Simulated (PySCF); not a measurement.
NMR shielding calculation of C$_{8}$H$_{10}$

The run: NMR shielding calculation of C$_{8}$H$_{10}$, SMILES C#CC#CC(C)(C)C. Method and program: GIAO PBE0/pcSseg-1 NMR shielding, non-relativistic, gas phase (PySCF 2.14.0).

The geometry comes from this level: GFN2-xTB. Figures and captions count atoms from 1; the log counts them from 0 in places.

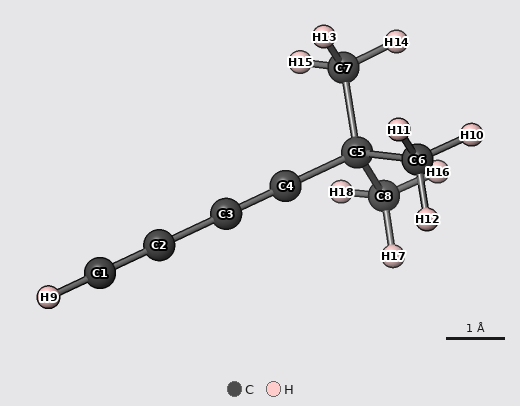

The structure as given in the input (ball-and-stick view, seen at a tilt; atoms are numbered from 1 in the order of the input). Bond lengths as drawn: C–C 1.20 to 1.53 Å and C–H 1.05 to 1.09 Å.

Input:
```
{"job": {"kind": "nmr", "xc": "PBE0", "basis": "pcSseg-1"}, "charge": 0, "multiplicity": 1}
C      2.936409    -2.533024    -2.222712
C      2.154868    -1.832500    -1.632264
C      1.272482    -1.042028    -0.965489
C      0.489275    -0.341100    -0.372648
C     -0.453069     0.503331     0.341506
C     -0.554043     0.017498     1.793290
C     -1.823548     0.407008    -0.341380
C      0.051508     1.951810     0.305719
H      3.616537    -3.142776    -2.736822
H     -1.256606     0.638043     2.345931
H     -0.898890    -1.013975     1.827230
H      0.416810     0.070556     2.281787
H     -2.184224    -0.619546    -0.329903
H     -2.544067     1.035070     0.178682
H     -1.758176     0.736031    -1.376523
H     -0.641101     2.601194     0.837475
H      1.030000     2.026613     0.775907
H      0.137074     2.300663    -0.721442
```

The first line tells a small driver script what to run in PySCF; the rest is the geometry in Å.

Launch command:
```bash
OMP_NUM_THREADS=1 python <driver script> task.json out
```

What the program printed:
```
coarse grid: 14888 points
cycle   1  E = -310.2173529050  dE =  1.021e+00  |g| = 4.567e-01  |ddm| = 4.112e+00
cycle   2  E = -310.2278389704  dE = -1.049e-02  |g| = 4.146e-01  |ddm| = 8.358e-01
cycle   3  E = -310.2709638973  dE = -4.312e-02  |g| = 7.045e-02  |ddm| = 3.819e-01
cycle   4  E = -310.2715872132  dE = -6.233e-04  |g| = 4.806e-02  |ddm| = 7.895e-02
cycle   5  E = -310.2721172452  dE = -5.300e-04  |g| = 1.305e-02  |ddm| = 4.214e-02
cycle   6  E = -310.2721626274  dE = -4.538e-05  |g| = 1.997e-03  |ddm| = 1.528e-02
cycle   7  E = -310.2721633688  dE = -7.414e-07  |g| = 9.690e-04  |ddm| = 3.022e-03
final grid: 143384 points
cycle   8  E = -310.3240645259  dE = -4.791e-05  |g| = 8.803e-03  |ddm| = 1.055e-01
cycle   9  E = -310.3240418460  dE =  2.268e-05  |g| = 1.267e-02  |ddm| = 1.936e-02
cycle  10  E = -310.3240812095  dE = -3.936e-05  |g| = 3.933e-03  |ddm| = 1.306e-02
cycle  11  E = -310.3240852613  dE = -4.052e-06  |g| = 3.656e-04  |ddm| = 3.162e-03
cycle  12  E = -310.3240852918  dE = -3.052e-08  |g| = 1.156e-04  |ddm| = 6.486e-04
cycle  13  E = -310.3240852946  dE = -2.791e-09  |g| = 5.466e-05  |ddm| = 1.705e-04
cycle  14  E = -310.3240852953  dE = -6.623e-10  |g| = 2.242e-05  |ddm| = 5.412e-05
```

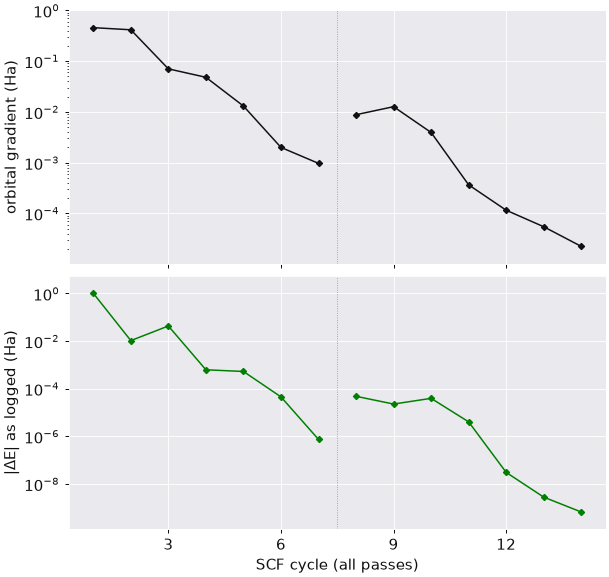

Convergence of the self-consistent field: orbital gradient and size of the energy change against the SCF cycle. The dotted line marks the change from a coarse to the final integration grid. The first 7 cycles use a coarse grid, the final grid takes over at cycle 8, and the field converges after 14 cycles in all.

```
converged SCF energy = -310.3240852953

GIAO shielding tensors (ppm)
atom      isotropic    diamagn.    paramagn.     s11        s22        s33       span
  0 C      114.681     264.669    -149.989     39.471     39.475    265.096    225.625
  1 C      112.833     248.677    -135.845     23.199     23.201    292.098    268.898
  2 C      113.636     246.034    -132.398     44.008     44.027    252.873    208.865
  3 C       96.901     269.245    -172.345     -9.112     -9.091    308.905    318.016
  4 C      158.605     240.680     -82.075    152.980    152.995    169.840     16.861
  5 C      154.433     246.499     -92.066    138.213    139.964    185.121     46.908
  6 C      154.448     246.453     -92.005    138.241    139.971    185.134     46.893
  7 C      154.432     246.319     -91.888    138.169    140.006    185.120     46.951
  8 H       30.460      34.883      -4.424     25.075     25.076     41.228     16.152
  9 H       30.690      30.525       0.165     26.974     28.165     36.932      9.958
 10 H       30.247      29.980       0.267     26.813     28.092     35.835      9.023
 11 H       30.245      29.975       0.271     26.812     28.090     35.835      9.023
 12 H       30.247      29.947       0.300     26.813     28.089     35.839      9.026
 13 H       30.691      30.492       0.199     26.975     28.166     36.932      9.957
 14 H       30.246      29.942       0.305     26.809     28.091     35.839      9.030
 15 H       30.690      30.372       0.318     26.973     28.164     36.932      9.959
 16 H       30.245      29.835       0.410     26.808     28.092     35.834      9.026
 17 H       30.245      29.835       0.410     26.812     28.088     35.836      9.024
```

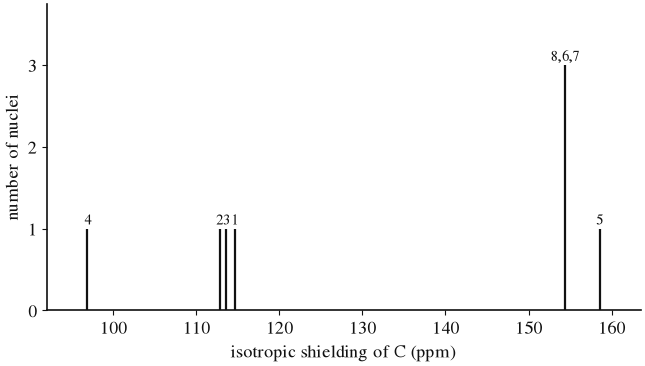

Isotropic shieldings of the carbon nuclei in this fixed geometry, labelled by atom number; shielding grows to the right, so chemical shift grows to the left. The least shielded is C4 (96.9 ppm), the most shielded C5 (158.6 ppm).

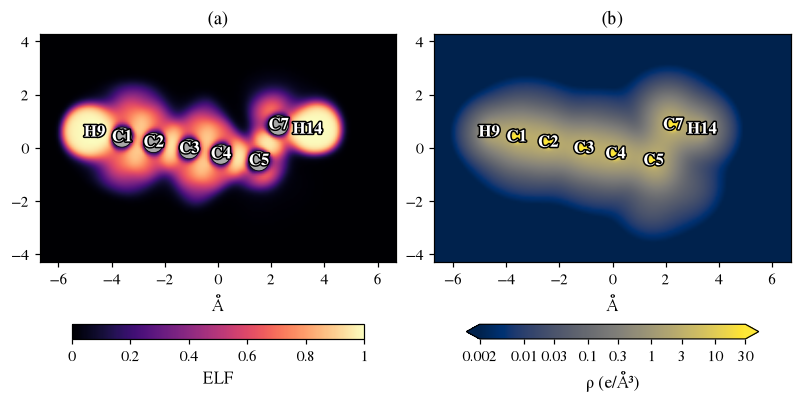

(a) electron localisation function; (b) electron density on the plane of atoms C5, C7 and H14. Grey discs, where drawn, cover atomic cores. C–C (1.20 Å): ρ is about 2.7 e/Å³ halfway; the ELF peaks at about 0.85 between the atoms (a multiple bond by its length, whose ELF region spreads away from the axis).

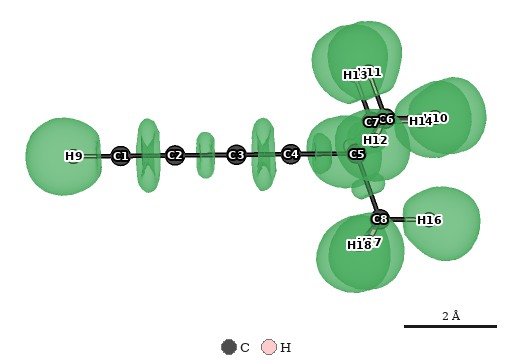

Isosurface of the ELF at 0.85 (green), seen face on. Core shells and regions of very low density are left out. The ELF exceeds this value in seven regions between bonded C–C atoms (shared pairs) and ten regions around hydrogen nuclei. Profiles from the grid: C–C (1.20 Å): the ELF peaks at about 0.85 between the atoms; a double or triple bond. C–H (1.05 Å): the ELF climbs to about 1 towards the hydrogen (a covalent bond by its length).

Key numbers:

```tsv
quantity	value
outcome	converged
total energy	−310.324085 hartree
HOMO	−7.13 eV
LUMO	−0.37 eV
dipole moment	1.36 D
isotropic shielding, C	96.9 to 158.6 ppm
isotropic shielding, H	30.2 to 30.7 ppm
hardware	1 CPU thread, shared host
wall time	33 s
peak memory	0.8 GiB
```

Hardware used: one thread of Intel Xeon 6975P-C. The machine was shared with other jobs.
